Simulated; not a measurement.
**C2H7NOSi: density, localisation and related maps**

Input

```
crystal:
  periodic: [false, false, false]
  atoms:
    - { symbol: "N", position_ang: [-1.2916, -0.7603, 1.3942] }
    - { symbol: C, position_ang: [-0.0981, -0.8462, 0.6354] }
    - { symbol: C, position_ang: [0.2256, 0.492, 0.0756] }
    - { symbol: O, position_ang: [-0.4107, 0.9226, -1.0545] }
    - { symbol: Si, position_ang: [1.0715, 0.6249, -1.5687] }
    - { symbol: H, position_ang: [-2.047, -0.3322, 0.7402] }
    - { symbol: H, position_ang: [-1.2074, 0.0011, 2.1044] }
    - { symbol: H, position_ang: [-0.1904, -1.588, -0.1468] }
    - { symbol: H, position_ang: [0.699, -1.1796, 1.3506] }
    - { symbol: H, position_ang: [0.5368, 1.2219, 0.8597] }
    - { symbol: H, position_ang: [1.0745, -0.5401, -2.4377] }
    - { symbol: H, position_ang: [1.7148, 1.9286, -1.9185] }
basis:
  gaussian: { orbitals: def2-SVP }
hamiltonian:
  xc: pbe0
  dispersion: d4
relax:
  f_tol: 0.02
  max_steps: 50
output:
  orbitals: {}
```

Command:

```sh
dft run input.yaml --threads 2 --pin off --max-ram 3072MiB --backend cpu --events-out ev --progress --plain --runs-dir out
```

The fields are those of the relaxed geometry.

These are results of RKS PBE0-D4/def2-SVP, not measurements.

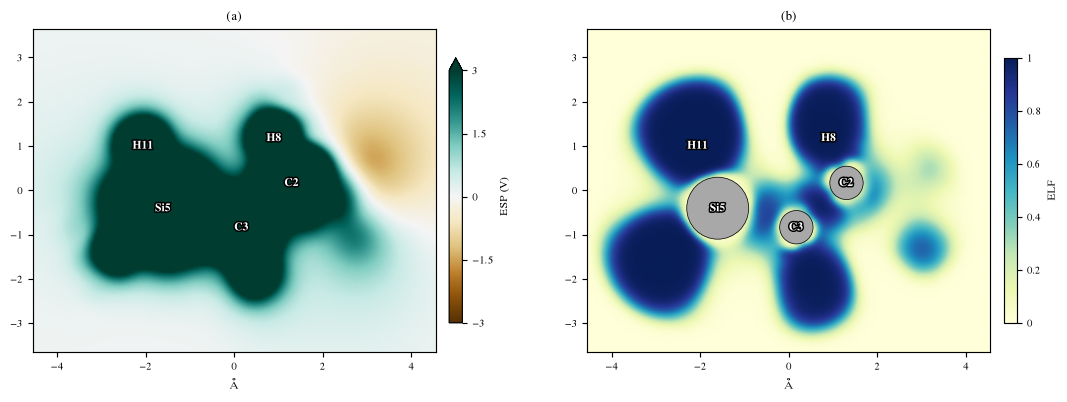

Figure 1. (a) electrostatic potential; (b) ELF on the plane of atoms C3, Si5 and H11. Grey discs cover the atomic cores in the ELF map.

Read the bonding off the picture.

Answer. The section cuts through C, Si and H sites.
C–C (1.51 Å): the ELF peaks at about 0.95 between the atoms: localised, covalent bonding.
C–Si (1.83 Å): the ELF peaks at about 0.85 between the atoms; a shared electron pair.
C–H (1.10 Å): the ELF climbs to about 1 towards the hydrogen, as it does in any bond to H: an ordinary covalent bond to hydrogen.
In this plane, outside the dense part of the molecule, the potential is most negative (−1.5 V) near N1, which lies off the plane.

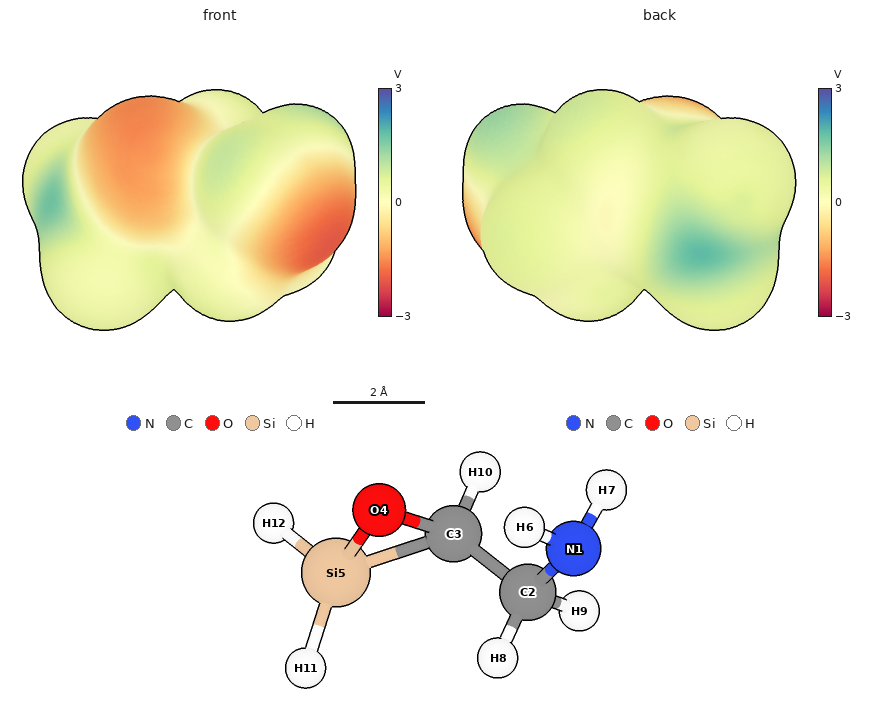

Figure 2. The electrostatic potential painted on the density surface at 0.002 e/bohr³, seen from the front and from behind; red is negative and blue positive. The bare structure is drawn below in the same view.

Where is the surface potential most negative and most positive?

Answer. The most negative region (about −2.0 V) lies over N1, the most positive (about +1.7 V) over Si5. N1 is a likely acceptor of a hydrogen bond.

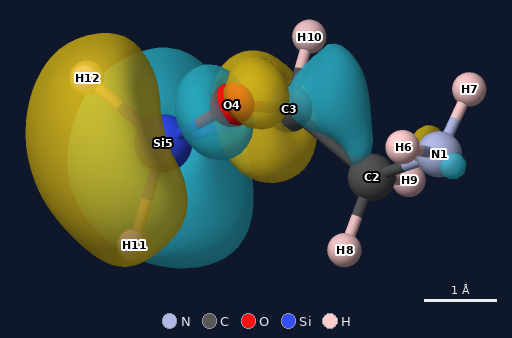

Figure 3. The LUMO at ±0.1 Å⁻³ᐟ² (yellow and cyan are the two phases), seen at a tilt.

What is the character of this orbital?

Answer. Its weight (Hirshfeld) is mainly on Si5 (about 60 %), C3 (about 10 %) and O4 (about 10 %). Its energy is −0.25 eV.

The PBE0-D4/def2-SVP relaxation behind this (12 atoms in its input) took 12 s (wall time) on 2 threads of AMD EPYC 9R45 (Zen 5), with a peak memory of 0.26 GiB. The host was shared with other jobs. The program was a development build.
